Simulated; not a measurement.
**From LDA to G0W0: GaP (zincblende (110) film, 3 layers)**

Wanted: the gap of GaP (zincblende (110) film, 3 layers) with a many-body correction, and the time that it takes.

Method: LDA, then G0W0 on it, plane waves, PAW.

### 1. Set-up

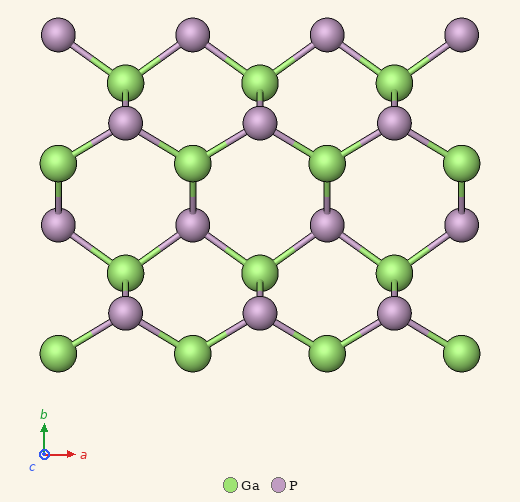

The starting structure, seen from above (gallium green, phosphorus pink). 3×2×1 cells are drawn. Some periodic images of atoms are drawn too.

The cell holds 6 atoms: 3 Ga and 3 P. Its edges and angles: a = 3.854 Å, b = 5.450 Å, c = 31.600 Å, α = 90.0°, β = 90.0°, γ = 90.0°. It derives from GaP. Vacuum lies along c.

The structure was relaxed with LDA (ions only). The runs that relaxed it are not among those shown. The default PAW set here is soft_2. Its files were made with PBE. The Coulomb interaction is cut off across the vacuum.

### 2. Bands along the symmetry lines

Levels along a band path and on the mesh show where this functional puts the band edges.

This step: DFT, LDA, plane waves, PAW.

Contents of input.yaml:

```yaml
crystal:
  lattice:
    - [3.8540855109, 0.0, 0.0]
    - [0.0, 5.4505, 0.0]
    - [0.0, 0.0, 31.6]
  atoms:
    - { symbol: Ga, position: [0.0, 0.0376950748, 0.4510098201] }
    - { symbol: P, position: [0.5, 0.2501788372, 0.433708697] }
    - { symbol: Ga, position: [0.5, 0.4601960473, 0.5] }
    - { symbol: P, position: [0.0, 0.7140561288, 0.5] }
    - { symbol: Ga, position: [0.0, 0.0376950748, 0.5489901799] }
    - { symbol: P, position: [0.5, 0.2501788372, 0.566291303] }
  periodic: [true, true, false]
kpoints:
  mp_grid: { grid: [6, 4, 1] }
  band_path:
    path: [[0, 0, 0], [0.5, 0, 0], [0.5, 0.5, 0], [0, 0.5, 0], [0, 0, 0]]
    npoints: 6
hamiltonian:
  xc: lda
scf:
  occupations: { method: fermi_dirac, width: 0.02 }
  n_extra_bands: 6
output:
  eigenvalues: true
  write_density: true
  write_potential: true
  elf: true
  volumetric_format: npy
```

Run with:

```
$ dft run input.yaml --threads 3 --pin off --max-ram 64512MiB --backend cuda --events-out ev --progress --plain --runs-dir out --devices 1 --max-vram 24GiB  # rebuilt from the run's record
```

Numbers of over 12 decimals in the logs are rounded to 6 here.

What it wrote:

```text
scf.n_extra_bands = 6 over 27 filled bands (N_el = 54.0): the run solves 33 bands
GPUs: using 1 of 1 available (devices: 1).
Engine: dft, x86_64-unknown-linux-gnu
Pseudopotentials: kind: paw
Pseudopotential: Ga, paw, valence charge 13, recommended cutoff 420 eV (normal), Ga.paw
Pseudopotential: P, paw, valence charge 5, recommended cutoff 420 eV (normal), P.paw
Functional definition: SPW92
  exchange = slater_x
  correlation = pw_c
device memory: the entry about to start is reckoned to put 6.5 GiB on a device that reports 52.5 GiB free (of which the cap on the GPU budget leaves the run 24.0 GiB)
GPU FFT provider: cuFFT
GPU libraries: cuBLAS 13.8.2, cuFFT 12.4.0, cuSOLVER 12.3.4
Crystal: 6 atoms, lattice volume = 663.812 Å³
Basis set: ecut = 420 eV, 12991 PW (Γ)
Bands: 33, of which v1, the nominal top of the filled ones, is band 27 counted from 1 (26 counted from 0)
Symmetry: 4 space group operations
Space group: Pmm2 (ITA 25), of the structure as read, at distance tolerance 8.7e-5 Å
k-points: 12 of 24 (time reversal used)
Non-local potential: Ga, projectors of the file, l = 0: 2, l = 1: 2, l = 2: 3, l = 3: 1
Non-local potential: P, projectors of the file, l = 0: 2, l = 1: 2, l = 2: 2
PAW form: soft (Blöchl's): semilocal exchange-correlation on the pseudo side does not see the compensation charge
PAW frozen core: Ga, regenerated for the run's functional, and the local potential with it (the file was generated under x = pbe(κ = 0.804, μ = 0.219515), c = pbe(β = 0.066725))
PAW frozen core: P, regenerated for the run's functional, and the local potential with it (the file was generated under x = pbe(κ = 0.804, μ = 0.219515), c = pbe(β = 0.066725))
PAW one-centre angular grid: Ga, 590 points (default); XC on 64 Gauss nodes
PAW one-centre angular grid: P, 110 points (default); XC on 64 Gauss nodes
Initial density: superposition of atomic densities (neutral atoms: chi_scale 0, normalization atom), corrected by the library's trained network
Initial wavefunctions: pseudopotential atomic-orbital guess
GPU buffer pool allocated for 233280 grid points (all kernels)
GPU transforms: local potential and band sums: pruned to the plane-wave sphere, on 25×40×216
Functional: x = slater, c = lda
SCF iter   1: F=—  HF=-13298.524043 eV  |F-HF|=—  |Δ(HF+E_count)|=         —  Δρ=2.43e-3  dr2=3.35e-2  ethr=1.77e-3  ⟨swp⟩=12.5  Hψ=2677  notcnv=0
preconditioner: auto → Resta (q_TF=auto, 1.796 Å⁻¹)  ε∞=1.6  [insulator: Δε(μ)=0.260 eV  Ē_g=13.354 eV  σ=0.020 eV  W_gap=1.00  n_scr=58 (ndim 8)  ℏωp=10.6 eV  f_vac=0.760  D(μ)=0.01/eV (n_scr^D=0)  ε∞_Penn≈1.6  vacuum switching on, ρ_ref=1.3e-2 e/Å³]
SCF iter   2: F=—  HF=-13298.514506 eV  |F-HF|=—  |Δ(HF+E_count)|=   9.54e-3  Δρ=1.35e-3  dr2=7.50e-3  ethr=6.21e-5  ⟨swp⟩=4.2  Hψ=937  notcnv=0  defer=17
SCF iter   3: F=—  HF=-13298.513894 eV  |F-HF|=—  |Δ(HF+E_count)|=   6.12e-4  Δρ=4.62e-4  dr2=2.29e-3  ethr=1.39e-5  ⟨swp⟩=3.2  Hψ=901  notcnv=0  defer=17
SCF iter   4: F=—  HF=-13298.513613 eV  |F-HF|=—  |Δ(HF+E_count)|=   2.81e-4  Δρ=1.09e-4  dr2=1.19e-4  ethr=4.24e-6  ⟨swp⟩=2.9  Hψ=761  notcnv=0  defer=17
SCF iter   5: F=—  HF=-13298.513549 eV  |F-HF|=—  |Δ(HF+E_count)|=   6.32e-5  Δρ=3.61e-5  dr2=2.68e-5  ethr=2.21e-7  ⟨swp⟩=2.7  Hψ=648  notcnv=0  defer=17
SCF iter   6: F=—  HF=-13298.513714 eV  |F-HF|=—  |Δ(HF+E_count)|=   1.65e-4  Δρ=1.32e-5  dr2=1.16e-6  ethr=4.96e-8  ⟨swp⟩=3.0  Hψ=766  notcnv=0  defer=17
SCF iter   7: F=—  HF=-13298.513715 eV  |F-HF|=—  |Δ(HF+E_count)|=   4.05e-7  Δρ=3.83e-6  dr2=1.05e-7  ethr=2.14e-9  ⟨swp⟩=2.6  Hψ=715  notcnv=0  defer=17
SCF iter   8: F=-13298.513715 eV  HF=-13298.513715 eV  |F-HF|=4.98e-10  |Δ(HF+E_count)|=   4.11e-8  Δρ=1.20e-6  dr2=7.32e-9  ethr=1.85e-10  ⟨swp⟩=11.8  Hψ=1437  notcnv=0
SCF 1 converged in 8 iterations: F = -13298.513715 eV  dr2 = 7.32e-9
  greatest PAW one-centre occupation: 0.995 electrons in one spin orbital (limit 2), on the Ga atom at site 0 (counted from 0), in its partial waves of l = 2
device memory: the entry about to start is reckoned to put 4.8 GiB on a device that reports 57.9 GiB free (of which the cap on the GPU budget leaves the run 24.0 GiB)
NSCF: frozen V_eff on 25 k-points, pencils in batches of 32, up to order 148
WARN: The output density's exchange-correlation potential varies sharply where the density is thin. Do not read a vacuum level from v_tot or v_xc, or from such a field of the output density. On a cell that repeats whose density bears no net charge and no dipole along the vacuum's axis use v_es (v_loc + v_h of the components); under efield.dipole_correction with no amplitude use v_es + v_field, which holds any externa [...]
SCF converged after 8 iterations
Free energy (F): -13298.513715 eV
Harris-Foulkes:  -13298.513715 eV  (|F-HF|=4.98e-10)
Internal energy: -13298.513695 eV  (E = F + TS)
E sigma→0 (E₀):  -13298.513705 eV
Entropy (-TS):   -0.000020 eV (-0.003 meV/atom)
Fermi energy:    -5.491977 eV
--- Per-component energies (eV) ---
  E_band       = -850.677012
  E_kinetic    = 554.531298
  E_local      = -84786.581554  (includes V_loc(G=0)·N_el)
  E_nonlocal   = 1384.310775
  E_hartree    = 41806.681098
  E_xc         = -386.878665
  E_vxc        = -354.261604  (∫ρ·V_xc dr)
  E_paw        = -7356.004279  (= ΣΔE_a)
  E_vpaw       = -1262.044775  (= ΣTr[D̂ρ^β])
  E_aug_tail   = -0.000356  (compensation charges beyond the density's cutoff)
  E_ewald      = 35479.890495
  E_core_change = 5.537494  (= ΣΔE_core)
  E_smearing   = -0.000020  (= −TS)
  E_closure    = 0.000000  (closes the sum)
  Σ components = -13298.513715   (vs F -13298.513715, Δ=0.00e0)
--- Band table (eV; the first three rows and the last of 12) ---
[... rows of the band table ...]
```

Run time: 4.7 s. Hardware: 1 × NVIDIA H100 80GB HBM3 (shared by 3 runs) with 3 threads of AMD EPYC 7R13 (Zen 3), shared host; peak memory 1.2 GiB; 6.7 s of CPU time.

In the SCF lines HF is the Harris–Foulkes energy and dr2 the Hartree energy of the density residual, in eV; the loop may stop once dr2 is under the threshold and the program's other checks hold. Hψ counts applications of the Hamiltonian.

This step gave:

| Item | Value |
| --- | --- |
| filled bands | 27 |
| gap | 0.2889 eV |
| valence top at | Γ |
| conduction bottom at | X |
| least direct gap | 0.6325 eV |
| cell height | 31.60 Å |
| thickness between outer atoms | 4.190 Å |
| ionisation potential (top face) | 5.636 eV |
| electron affinity (top face) | 5.348 eV |

Over mesh and path the gap is 0.289 eV, from k = Γ to k = (0.500, 0.000, 0.000). The least direct gap found is 0.633 eV, at k = (0.500, 0.000, 0.000). The program's warnings for this run: xc potential rough in thin density.

The electronic bands at the labelled points (eV, zero at the top of the highest nominally filled band):

```
point  band 24  band 25  band 26  band 27  band 28  band 29  band 30  band 31
    Γ    -0.88    -0.71    -0.70     0.00     1.68     1.75     2.95     3.21
    X    -1.88    -1.50    -1.33    -0.34     0.29     2.06     3.27     3.29
    S    -2.35    -1.99    -0.53    -0.29     1.07     2.96     3.33     3.62
    Y    -1.15    -0.95    -0.83    -0.14     1.04     2.20     2.73     3.63
    Γ    -0.88    -0.71    -0.70     0.00     1.68     1.75     2.95     3.21
```

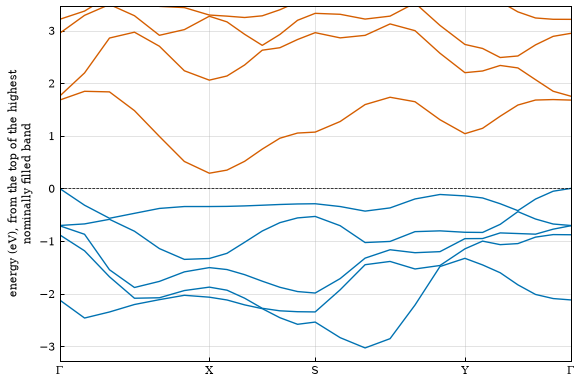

Electronic bands along the path; lines of filled and empty bands in two colours.

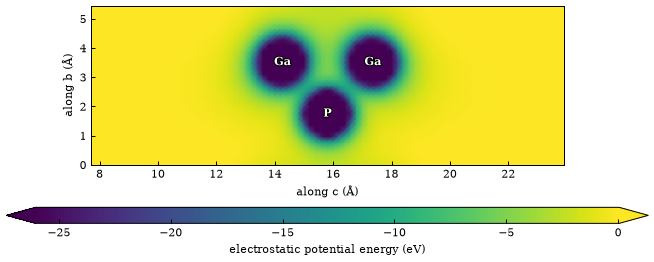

Electrostatic potential energy in the cb plane at fractional x = 0.000, with atoms of Ga and P within 0.2 Å of it. With pseudopotentials it is smooth inside the atoms' cores, unlike the true potential. The map starts off the cell's origin, so that atoms lie inside it. The far vacuum is left out of the map.

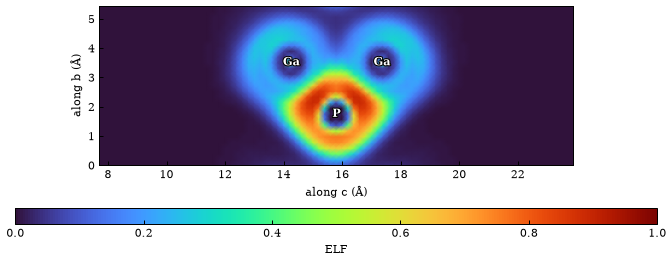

ELF in the cb plane at fractional x = 0.000, with atoms of Ga and P within 0.2 Å of it. It is the smooth field of the valence electrons, not physical close to the nuclei. The map starts off the cell's origin, so that atoms lie inside it. The far vacuum is left out of the map.

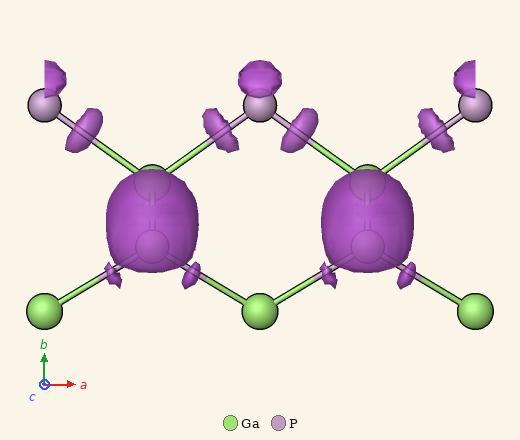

Surface of ELF = 0.85. 2×1×1 cells are drawn.

### 3. One-shot GW

G0W0 replaces the xc potential by a self-energy built once from the orbitals of the start. Levels are corrected in the window of bands that the input names, at points of the mesh.

This step: G0W0 on LDA, plane waves, PAW.

input.yaml, the sections that differ from step 2:

```yaml
kpoints:
  mp_grid: { grid: [6, 4, 1] }
scf:
  occupations: { method: fixed }
  convergence: { dr2_threshold: 1.0e-10 }
gw:
  n_empty_bands: 700
  ecut_chi: 60.0
  qp_bands: [v2, c2]
  qp_kpoints: band_edges
  screening: { model: contour_deformation }
# crystal, hamiltonian: as in step 2
# output: removed
```

What it wrote:

```text
GPUs: using 1 of 1 available (devices: 1).
[...]
GPU FFT provider: cuFFT
GPU libraries: cuBLAS 13.8.2, cuFFT 12.4.0, cuSOLVER 12.3.4
Crystal: 6 atoms, lattice volume = 663.812 Å³
Basis set: ecut = 420 eV, 12991 PW (Γ)
Bands: 33, of which v1, the nominal top of the filled ones, is band 27 counted from 1 (26 counted from 0)
Symmetry: 4 space group operations
[...]
k-points: 12 of 24 (time reversal used)
[...]
GPU buffer pool allocated for 233280 grid points (all kernels)
[...]
SCF iter   1: F=—  HF=-13298.524038 eV  |F-HF|=—  |Δ(HF+E_count)|=         —  Δρ=2.49e-3  dr2=3.34e-2  ethr=1.77e-3  ⟨swp⟩=7.3  Hψ=1971  notcnv=0  defer=45
[...]
SCF iter  10: F=-13298.513712 eV  HF=-13298.513712 eV  |F-HF|=1.13e-10  |Δ(HF+E_count)|=  1.96e-10  Δρ=8.80e-8  dr2=5.52e-11  ethr=1.00e-12  ⟨swp⟩=16.7  Hψ=2297  notcnv=0
SCF 1 converged in 10 iterations: F = -13298.513712 eV  dr2 = 5.52e-11
[...]
NSCF: frozen V_eff on 12 k-points
the band table was solved once the SCF had ended and its energy, with any forces and stress, was formed, with the checks that follow a solve (2110 applications of the Hamiltonian). They found nothing against the state; the energy, forces and stress were not computed again (output.eigenvalues in the input reference)
[...]
G₀W₀ screening: q 1/12
[... further progress lines ...]
SCF converged after 10 iterations
Free energy (F): -13298.513712 eV
[...]
Internal energy: -13298.513712 eV  (E = F + TS)
E sigma→0 (E₀):  -13298.513712 eV
Fermi energy:    -5.636430 eV
[...]
--- Band table (eV; the first three rows and the last of 12) ---
[... rows of the band table ...]
--- G₀W₀: contour deformation, 8 samples at zero and on the imaginary axis and 2 off it, 24 q-points, 700 empty bands' worth ---
  eigenvalues of the whole cell's RPA ε∞ on this k-mesh (on a slab, of 1 + 4πα/V) = 1.1800, 2.7833, 4.1215; static W/v taken at q = 0 is 0.501134
  gw.qp_kpoints: band_edges: 12 of 12 stored k-points solved, in 1 pass; an edge of the gap read off the rows below is read off those points alone
    ik  band        ε_KS         Σx   Σc(E_QP)       V_xc       Z   E_QP_lin       E_QP  E_QP is
     0    26     -6.3406   -15.7484     1.3100   -14.1689  0.7059    -6.6133    -6.6101  root
     0    27     -5.6364   -16.9158     1.2139   -15.4250  0.7265    -5.9156    -5.9133  root
     0    28     -3.9581    -7.5771    -3.4834   -11.7306  0.7361    -3.2692    -3.2880  root
     0    29     -3.8845    -8.7256    -3.2627   -12.6924  0.7377    -3.1624    -3.1804  root
     1    26     -6.0769   -15.1097     1.4903   -13.2494  0.7048    -6.4529    -6.4469  root
     1    27     -6.0583   -16.6107     1.3427   -14.9735  0.7233    -6.3562    -6.3528  root
     1    28     -4.0525    -8.2177    -3.4170   -12.3413  0.7333    -3.3259    -3.3458  root
     1    29     -3.3472    -9.0550    -3.5483   -13.3967  0.7262    -2.5289    -2.5539  root
     2    26     -6.4690   -16.6228     1.5491   -14.7363  0.7142    -6.8102    -6.8064  root
     2    27     -5.7786   -15.6369     1.3425   -13.9903  0.7116    -6.0862    -6.0827  root
     2    28     -4.5966    -7.6270    -3.3170   -11.6816  0.7420    -3.8377    -3.8591  root
     2    29     -3.4375    -9.3190    -3.4951   -13.6444  0.7327    -2.5780    -2.6072  root
     3    26     -6.2232   -14.6262     1.6351   -12.5674  0.7032    -6.6582    -6.6469  root
     3    27     -6.2035   -15.6826     1.4916   -13.8361  0.7062    -6.5643    -6.5584  root
     3    28     -3.8024    -7.5800    -3.5273   -11.7528  0.7191    -3.1359    -3.1569  root
     3    29     -2.7791    -8.7825    -3.5114   -12.9714  0.7226    -2.0835    -2.1016  root
     4    26     -6.3404   -15.3462     1.4165   -13.5982  0.7062    -6.6769    -6.6719  root
     4    27     -5.9875   -15.2205     1.5508   -13.2814  0.7041    -6.3813    -6.3760  root
     4    28     -3.9033    -7.8499    -3.4181   -11.9180  0.7240    -3.2339    -3.2533  root
     4    29     -2.5617    -7.5585    -3.7141   -11.9857  0.7206    -1.8256    -1.8487  root
     5    26     -6.4577   -15.9260     1.6246   -13.9622  0.6989    -6.8013    -6.7969  root
     5    27     -5.8366   -15.4739     1.5034   -13.6065  0.7069    -6.2056    -6.2005  root
     5    28     -3.9892    -7.9316    -3.4890   -12.1231  0.7269    -3.2637    -3.2867  root
     5    29     -2.6394    -7.9923    -3.8162   -12.5496  0.7159    -1.8724    -1.8982  root
     6    26     -6.7792   -15.1648     1.7696   -13.0161  0.6847    -7.1660    -7.1583  root
     6    27     -6.0162   -14.9846     1.6577   -12.9152  0.6981    -6.4355    -6.4280  root
     6    28     -4.6486    -7.5321    -3.2368   -11.3647  0.7301    -4.0375    -4.0528  root
     6    29     -2.9349    -8.0734    -3.7546   -12.5708  0.7213    -2.1661    -2.1921  root
     7    26     -6.5959   -15.0941     1.5547   -13.1932  0.6952    -6.9474    -6.9421  root
     7    27     -6.0347   -15.0265     1.6825   -12.9347  0.6969    -6.4516    -6.4439  root
     7    28     -4.4898    -7.3843    -3.3082   -11.3014  0.7296    -3.8663    -3.8809  root
     7    29     -2.8347    -8.5097    -3.6253   -12.8905  0.7276    -2.0580    -2.0792  root
     8    26     -6.6642   -14.6724     1.4276   -12.9184  0.6976    -6.9960    -6.9906  root
     8    27     -6.0680   -15.0427     1.7256   -12.9029  0.6960    -6.4908    -6.4820  root
     8    28     -4.0437    -7.8812    -3.3924   -11.9015  0.7189    -3.3989    -3.4158  root
     8    29     -2.7283    -8.7223    -3.7459   -13.2986  0.7263    -1.8688    -1.8978  root
     9    26     -6.9675   -15.0054     2.0918   -12.5111  0.6604    -7.3801    -7.3702  root
     9    27     -5.9801   -15.0875     1.7091   -12.9689  0.6954    -6.3965    -6.3897  root
     9    28     -5.3476    -7.0012    -3.1594   -10.7331  0.7410    -4.7641    -4.7752  root
     9    29     -3.5794    -7.9346    -3.5597   -12.2191  0.7311    -2.8341    -2.8547  root
    10    26     -6.4460   -15.3247     1.6353   -13.3236  0.6965    -6.8173    -6.8117  root
    10    27     -5.9554   -15.1655     1.6876   -13.0701  0.6971    -6.3696    -6.3633  root
    10    28     -4.8893    -7.3031    -3.3333   -11.2577  0.7349    -4.2534    -4.2681  root
    10    29     -3.0104    -7.5643    -3.6877   -11.9596  0.7263    -2.2841    -2.3027  root
    11    26     -6.1687   -15.3573     1.4509   -13.5554  0.7077    -6.5247    -6.5196  root
    11    27     -5.9271   -15.2425     1.6722   -13.1657  0.6979    -6.3377    -6.3317  root
    11    28     -4.5662    -7.5205    -3.3419   -11.5370  0.7327    -3.8718    -3.8915  root
    11    29     -2.6776    -8.1146    -3.9496   -12.8172  0.7233    -1.9061    -1.9247  root
```

It took 59 s on 1 × NVIDIA H100 80GB HBM3 (shared by 3 runs) with 3 threads; peak memory 4.4 GiB; 1.7 min of CPU time.

Numbers from this step:

```
bands summed                                    : 727
plane waves in the screening matrix             : 717
q-points in the mesh                            : 24
G0W0 gap over the corrected points              : 1.138 eV
k of the valence top                            : 0, 0, 0
k of the conduction bottom                      : -0.5, 0, 0
starting gap on the mesh                        : 0.2888 eV
Z at the valence top                            : 0.7265
Z at the conduction bottom                      : 0.7410
least direct G0W0 gap over the corrected points : 1.614 eV
```

Over all 12 irreducible mesh points the G0W0 gap is 1.138 eV, from k = Γ to k = (-0.500, 0.000, 0.000). The LDA gap of this run on the mesh is 0.289 eV. The two states that bound the G0W0 gap lie that far apart at the start, so the correction of the gap is 1.138 − 0.289 = +0.849 eV. The start of this run differs from the step before in occupations.

Labels follow the order of the start: v1 is the top filled band, c1 the lowest empty one; levels that stay degenerate share a row, the window can cut a multiplet, doubted levels are not marked in this list, bands outside the window were not corrected, and the list may be a part of the corrected levels. Levels before and after the correction, in eV, zero at the valence-band top of each column:

```
           conduction bottom  valence top
Kohn-Sham               0.29         0.00
     G0W0               1.14         0.00
```

```
                   level  occupation  energy (eV)
Kohn-Sham           Γ v2           2       -0.704
Kohn-Sham           Γ v1           2        0.000
Kohn-Sham           Γ c1           0        1.678
Kohn-Sham           Γ c2           0        1.752
Kohn-Sham  (-0.5 0 0) v2           2       -1.331
Kohn-Sham  (-0.5 0 0) v1           2       -0.344
Kohn-Sham  (-0.5 0 0) c1           0        0.289
Kohn-Sham  (-0.5 0 0) c2           0        2.057
     G0W0           Γ v2           2       -0.697
     G0W0           Γ v1           2        0.000
     G0W0           Γ c1           0        2.625
     G0W0           Γ c2           0        2.733
     G0W0  (-0.5 0 0) v2           2       -1.457
     G0W0  (-0.5 0 0) v1           2       -0.476
     G0W0  (-0.5 0 0) c1           0        1.138
     G0W0  (-0.5 0 0) c2           0        3.059
```

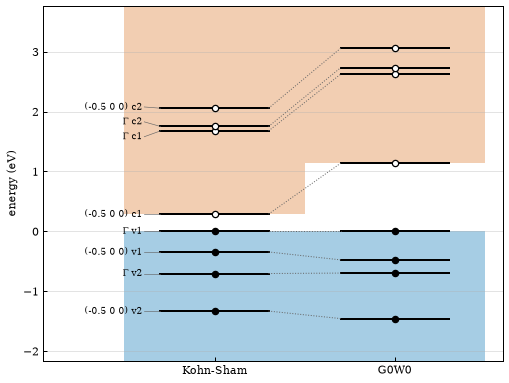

Levels before and after the correction. Shaded: valence and conduction bands. Filled marks are occupied levels, open marks empty ones.

The parts of the quasiparticle energy for the two states that bound the G0W0 gap, in eV on the run's own scale (QP = start + Σx + Σc − Vxc, with Σc at the quasiparticle energy):

```
             edge                       k  band   start       Σx      Σc      Vxc      Z      QP
      valence top                       Γ    27  −5.636  −16.916   1.214  −15.425  0.727  −5.913
conduction bottom  (-0.500, 0.000, 0.000)    28  −5.348   −7.001  −3.159  −10.733  0.741  −4.775
```

(Continued in part 2 of 2.)

[Paths, hosts, dates, memory and timing lines, banners, echoed tables and standing remarks are left out of the program output.]

[Logs are printed without paths, hosts, clocks, repeated set-up lines and the standing remarks that a program may print on its own settings, such as how far it seeks lower states.]

[Runs of the session that timed out or met a known fault of the program may be left out.]

[Cells called generated may have been cut or substituted from an entry of the Crystallography Open Database or the Materials Project.]

[Hosts, paths, dates, database ids (printed as entryN), source tags and the programs' standing remarks are cut or masked in the printed files.]
